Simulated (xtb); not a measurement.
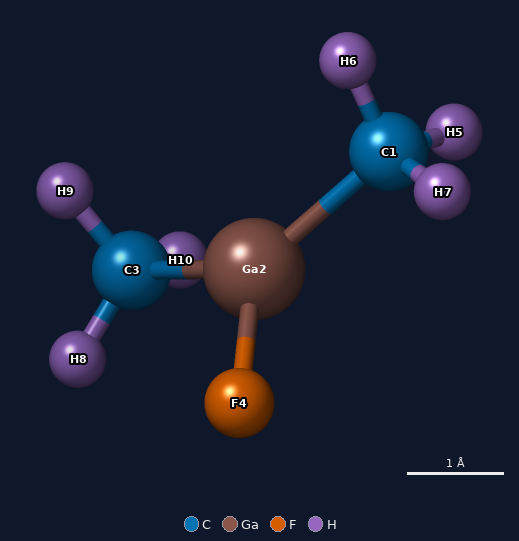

Figure 1. The input geometry (ball-and-stick view, seen at a tilt; atoms are numbered from 1 in the order of the input). Sticks mark near contacts. Bond lengths as drawn: C–Ga 1.95 Å, C–H 1.09 Å and F–Ga 1.77 Å.

**Property calculation, with input and output: C2H6FGa (charge −1) (part 1 of 2)**

- system: C2H6FGa, charge −1, multiplicity 2
- method: GFN1-xTB, ALPB solvent dioxane (xtb 6.7.1)

The run did not end well. The geometry is that of the parent species in another charge or spin state. The geometry comes from this level: PBE0-D4/def2-TZVP.

**What the program printed**
```
* xtb version 6.7.1
   ID    Z sym.   atoms
    1    6 C      1, 3
    2   31 Ga     2
    3    9 F      4
    4    1 H      5-10

           -------------------------------------------------
          |                Calculation Setup                |
           -------------------------------------------------

          program call               : xtb struc.xyz --cma --alpb dioxane --acc 10 --input xtb.inp --vfukui --gfn 1
          coordinate file            : struc.xyz
          omp threads                :                     1

           -------------------------------------------------
          |                 G F N 1 - x T B                 |
           -------------------------------------------------

      * Hamiltonian:
        H0-scaling (s, p, d)           1.850000    2.250000    2.000000
        zeta-weighting                 0.000000
      * Dispersion:
        s8                             2.400000
        a1                             0.630000
        a2                             5.000000
        s9                             0.000000
      * Repulsion:
        kExp                           1.500000
        rExp                           1.000000
      * Coulomb:
        alpha                          2.000000
        third order                    atomic
        anisotropic                    false
      * Halogen bond correction:
        rad-scale                      1.300000
        damping                        0.440000

      * Solvation model:               ALPB
        Solvent                        dioxane
        Parameter file                 internal GFN1-xTB/ALPB
        Dielectric constant                2.2099E+00
        Reference state                gsolv [1 M gas/solution]
        Free energy shift                  2.6303E-03 Eh       1.6505E+00 kcal/mol
        Temperature                        2.9815E+02 K
        Density                            1.0300E+00 kg/L
        Solvent mass                       8.8110E+01 g/mol
        Interaction kernel             P16
        Born radius scaling (c1)           1.0935E+00
        Born radii integrator          GBOBC
        Born offset                        0.0000E+00 a0       0.0000E+00 AA
        H-bond correction              true
        Ion screening                  false
        Surface tension                    1.0000E-05 Eh       1.5569E+01 dyn/cm
        Grid points                               230 per atom

          ...................................................
          :                      SETUP                      :
          :.................................................:
          :  # basis functions                  34          :
          :  # atomic orbitals                  33          :
          :  # shells                           21          :
          :  # electrons                        25          :
          :  # halogen bonds                     0          :
          :  max. iterations                   250          :
          :  Hamiltonian                  GFN1-xTB          :
          :  restarted?                      false          :
          :  GBSA solvation                   true          :
          :  PC potential                    false          :
          :  electronic temp.          300.0000000     K    :
          :  accuracy                   10.0000000          :
          :  -> integral cutoff          0.2000000E+02      :
          :  -> integral neglect         0.1000000E-06      :
          :  -> SCF convergence          0.1000000E-04 Eh   :
          :  -> wf. convergence          0.2000000E-03 e    :
          :  Broyden damping             1.0000000          :
          :  net charge                         -1          :
          :  unpaired electrons                  1          :
          ...................................................

 iter      E             dE          RMSdq      gap      omega  full diag
   1    -14.2122265 -0.142122E+02  0.719E+00    0.45       0.0  T
   2    -14.2143788 -0.215227E-02  0.902E-01    0.88       1.0  T
   3    -14.2149634 -0.584631E-03  0.594E-01    0.58       1.0  T
   4    -14.2161467 -0.118328E-02  0.785E-02    0.73       1.0  T
   5    -14.2161744 -0.277782E-04  0.233E-02    0.72       1.4  T
   6    -14.2161764 -0.193852E-05  0.861E-03    0.71       3.7  T
   7    -14.2161766 -0.229179E-06  0.108E-03    0.71      29.2  T
   8    -14.2161766 -0.382634E-08  0.865E-05    0.71     365.7  T

   *** convergence criteria satisfied after 8 iterations ***

         #    Occupation            Energy/Eh            Energy/eV
      -------------------------------------------------------------
         1        2.0000           -0.6810328             -18.5318
       ...           ...                  ...                  ...
         7        2.0000           -0.4111969             -11.1892
         8        2.0000           -0.4076471             -11.0926
         9        2.0000           -0.3951010             -10.7512
        10        2.0000           -0.3932791             -10.7017
        11        2.0000           -0.3704664             -10.0809
        12        2.0000           -0.3081805              -8.3860
        13        1.0000           -0.0899563              -2.4478 (HOMO)
        14        0.0000           -0.0637112              -1.7337 (LUMO)
        15                         -0.0305143              -0.8303
        16                         -0.0115918              -0.3154
        17                         -0.0076365              -0.2078
        18                         -0.0020420              -0.0556
       ...                                ...                  ...
        33                          0.9435760              25.6760
      -------------------------------------------------------------
                  HL-Gap            0.0262451 Eh            0.7142 eV
             Fermi-level           -0.1379511 Eh           -3.7538 eV

 SCC (total)                   0 d,  0 h,  0 min,  0.007 sec
 SCC setup                      ...        0 min,  0.000 sec (  3.395%)
 Dispersion                     ...        0 min,  0.000 sec (  0.366%)
 classical contributions        ...        0 min,  0.000 sec (  0.136%)
 integral evaluation            ...        0 min,  0.002 sec ( 24.801%)
 iterations                     ...        0 min,  0.002 sec ( 24.747%)
 molecular gradient             ...        0 min,  0.003 sec ( 45.196%)
 printout                       ...        0 min,  0.000 sec (  1.248%)

         :::::::::::::::::::::::::::::::::::::::::::::::::::::
         ::                     SUMMARY                     ::
         :::::::::::::::::::::::::::::::::::::::::::::::::::::
         :: total energy             -14.095737826695 Eh    ::
         :: total w/o Gsasa/hb       -14.094894073259 Eh    ::
         :: gradient norm              0.127710145397 Eh/a0 ::
         :: HOMO-LUMO gap              0.714164366557 eV    ::
         ::.................................................::
         :: SCC energy               -14.216176616194 Eh    ::
         :: -> electrostatic           0.154809547481 Eh    ::
         :: -> Gsolv                  -0.064009373673 Eh    ::
         ::    -> Gelec               -0.063165620237 Eh    ::
         ::    -> Gsasa               -0.003461042078 Eh    ::
         ::    -> Ghb                 -0.000013010815 Eh    ::
         ::    -> Gshift               0.002630299458 Eh    ::
         :: repulsion energy           0.122706960366 Eh    ::
         :: dispersion energy         -0.002268170868 Eh    ::
         :: halogen bond corr.         0.000000000000 Eh    ::
         :: add. restraining           0.000000000000 Eh    ::
         :: total charge              -1.000000000000 e     ::
         :::::::::::::::::::::::::::::::::::::::::::::::::::::

Fukui index Calculation

Run single point for reduced species

 iter      E             dE          RMSdq      gap      omega  full diag
   1    -14.2530441 -0.142530E+02  0.105E+00    0.71       0.0  T
   2    -14.2940055 -0.409614E-01  0.405E+00    0.04       1.0  T
   3    -14.3099088 -0.159033E-01  0.405E+00    0.06       1.0  T
   4    -14.3584251 -0.485163E-01  0.709E+00    0.18       1.0  T
   5    -16.7142817 -0.235586E+01  0.584E+00    1.35       1.0  T
   6    -16.6799810  0.343008E-01  0.581E+00    1.35       1.0  T
   7    -17.4852522 -0.805271E+00  0.662E+00    1.20       1.0  T
   8    -20.5939570 -0.310870E+01  0.913E+00    0.68       1.0  T
   9    -17.4578607  0.313610E+01  0.673E+00    1.18       1.0  T
  10    -17.4891669 -0.313062E-01  0.706E+00    1.13       1.0  T
  11    -15.2176280  0.227154E+01  0.504E+00    1.15       1.0  T
  12    -14.8732848  0.344343E+00  0.417E+00    0.93       1.0  T
  13    -14.6358827  0.237402E+00  0.348E+00    0.60       1.0  T
  14    -14.5132573  0.122625E+00  0.328E+00    0.33       1.0  T
  15    -14.5059437  0.731363E-02  0.327E+00    0.32       1.0  T
  16    -14.5547479 -0.488042E-01  0.349E+00    0.43       1.0  T
  17    -14.5151657  0.395823E-01  0.336E+00    0.34       1.0  T
  18    -14.2787836  0.236382E+00  0.380E+00    0.05       1.0  T
  19    -14.2605318  0.182518E-01  0.417E+00    0.14       1.0  T
  20    -14.2620191 -0.148728E-02  0.399E+00    0.13       1.0  T
  21    -14.2616760  0.343064E-03  0.283E+00    0.14       1.0  T
  22    -14.2636405 -0.196454E-02  0.244E+00    0.12       1.0  T
  23    -14.2798546 -0.162141E-01  0.239E+00    0.04       1.0  T
  24    -14.3747095 -0.948548E-01  0.482E+00    0.11       1.0  T
  25    -14.4532083 -0.784988E-01  0.532E+00    0.23       1.0  T
  26    -14.3919753  0.612330E-01  0.468E+00    0.12       1.0  T
  27    -14.3173146  0.746607E-01  0.329E+00    0.03       1.0  T
  28    -14.2878591  0.294555E-01  0.250E+00    0.02       1.0  T
  29    -14.2748653  0.129938E-01  0.194E+00    0.04       1.0  T
  30    -14.2795673 -0.470192E-02  0.218E+00    0.02       1.0  T
  31    -14.3292936 -0.497263E-01  0.390E+00    0.08       1.0  T
  32    -14.3953315 -0.660379E-01  0.452E+00    0.24       1.0  T
  33    -14.3504246  0.449069E-01  0.417E+00    0.12       1.0  T
  34    -14.2759215  0.745031E-01  0.189E+00    0.03       1.0  T
  35    -14.2796708 -0.374928E-02  0.263E+00    0.02       1.0  T
  36    -14.3326643 -0.529934E-01  0.551E+00    0.09       1.0  T
  37    -14.4182153 -0.855510E-01  0.723E+00    0.34       1.0  T
  38    -14.5111748 -0.929595E-01  0.833E+00    0.63       1.0  T
  39    -14.5388160 -0.276413E-01  0.863E+00    0.71       1.0  T
  40    -14.5000618  0.387542E-01  0.816E+00    0.60       1.0  T
  41    -14.4363893  0.636725E-01  0.713E+00    0.38       1.0  T
  42    -14.3712277  0.651616E-01  0.556E+00    0.14       1.0  T
  43    -14.2863062  0.849215E-01  0.233E+00    0.02       1.0  T
  44    -14.2712516  0.150546E-01  0.130E+00    0.06       1.0  T
  45    -14.2758432 -0.459161E-02  0.191E+00    0.03       1.0  T
  46    -14.2780953 -0.225209E-02  0.212E+00    0.03       1.0  T
  47    -14.2876771 -0.958175E-02  0.242E+00    0.02       1.0  T
  48    -14.3049729 -0.172959E-01  0.284E+00    0.04       1.0  T
  49    -14.3260265 -0.210535E-01  0.317E+00    0.07       1.0  T
  50    -14.3428776 -0.168512E-01  0.336E+00    0.09       1.0  T
  51    -14.3471694 -0.429177E-02  0.341E+00    0.10       1.0  T
  52    -14.3382397  0.892974E-02  0.330E+00    0.08       1.0  T
  53    -14.3225278  0.157119E-01  0.306E+00    0.06       1.0  T
  54    -14.3067347  0.157931E-01  0.281E+00    0.04       1.0  T
  55    -14.2917854  0.149492E-01  0.257E+00    0.02       1.0  T
  56    -14.2819588  0.982664E-02  0.261E+00    0.02       1.0  T
  57    -14.2842268 -0.226807E-02  0.329E+00    0.01       1.0  T
  58    -14.2954907 -0.112639E-01  0.411E+00    0.03       1.0  T
  59    -14.3225805 -0.270898E-01  0.528E+00    0.08       1.0  T
  60    -14.3629258 -0.403453E-01  0.634E+00    0.16       1.0  T
  61    -14.4003865 -0.374607E-01  0.704E+00    0.28       1.0  T
  62    -14.4389318 -0.385453E-01  0.769E+00    0.42       1.0  T
  63    -14.4944805 -0.555487E-01  0.845E+00    0.61       1.0  T
  64    -14.5883506 -0.938701E-01  0.942E+00    0.85       1.0  T
  65    -14.7494782 -0.161128E+00  0.106E+01    1.15       1.0  T
  66    -14.9746268 -0.225149E+00  0.119E+01    1.41       1.0  T
  67    -15.1368947 -0.162268E+00  0.127E+01    1.52       1.0  T
  68    -15.1986464 -0.617517E-01  0.131E+01    1.56       1.0  T
  69    -15.1881436  0.105027E-01  0.130E+01    1.55       1.0  T
  70    -15.1424382  0.457054E-01  0.127E+01    1.52       1.0  T
  71    -15.0627271  0.797112E-01  0.122E+01    1.47       1.0  T
  72    -15.0174775  0.452496E-01  0.118E+01    1.42       1.0  T
  73    -14.9393173  0.781602E-01  0.113E+01    1.35       1.0  T
  74    -14.9129976  0.263197E-01  0.110E+01    1.31       1.0  T
  75    -14.8561319  0.568656E-01  0.107E+01    1.25       1.0  T
  76    -14.8231190  0.330130E-01  0.104E+01    1.21       1.0  T
  77    -14.7611069  0.620121E-01  0.100E+01    1.12       1.0  T
  78    -14.6881251  0.729817E-01  0.946E+00    1.00       1.0  T
  79    -14.5950802  0.930449E-01  0.868E+00    0.82       1.0  T
  80    -14.4923517  0.102729E+00  0.757E+00    0.54       1.0  T
  81    -14.4029181  0.894336E-01  0.611E+00    0.23       1.0  T
  82    -14.3115513  0.913668E-01  0.350E+00    0.04       1.0  T
  83    -14.3380131 -0.264618E-01  0.504E+00    0.09       1.0  T
  84    -14.2805505  0.574626E-01  0.210E+00    0.03       1.0  T
  85    -14.2916262 -0.110756E-01  0.342E+00    0.02       1.0  T
  86    -14.2799959  0.116303E-01  0.232E+00    0.02       1.0  T
```

The xtb run behind this (10 atoms in its input) lasted 0.25 s of wall time on one thread of Intel Xeon Platinum 8375C (Ice Lake). Command: `xtb struc.xyz --cma --alpb dioxane --acc 10 --input xtb.inp --vfukui --gfn 1 > run.log 2> xtb.err`. The host was shared with other jobs.
